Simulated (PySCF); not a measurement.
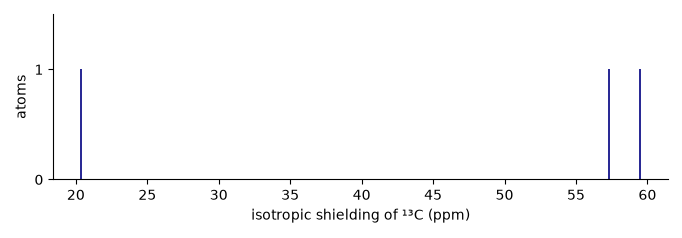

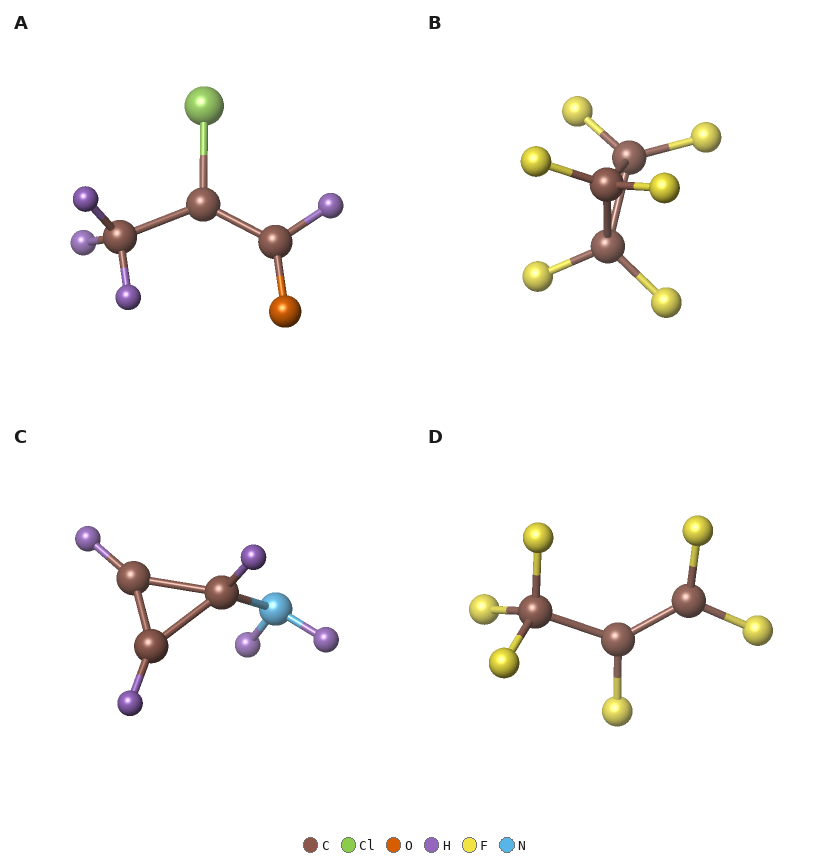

The sticks are computed shieldings of one of the molecules, for one fixed geometry (PBE0-D3(BJ)/def2-SVP) with near-equal lines merged to their mean. Low shielding means a high chemical shift. Method: GIAO PBE0/pcSseg-1 NMR shielding, non-relativistic, gas phase (PySCF 2.14.0).

### Which molecule gives this pattern?

D, `FC(F)=C(F)C(F)(F)F`. Its 3 C atoms give lines at 20.4, 57.3, 59.5 ppm.

Run times: 4 timed runs behind this (PBE0/pcSseg-1 NMR shielding; inputs of 9 atoms) needed 3.9 to 13 s of wall time each, on one thread (processor not recorded).
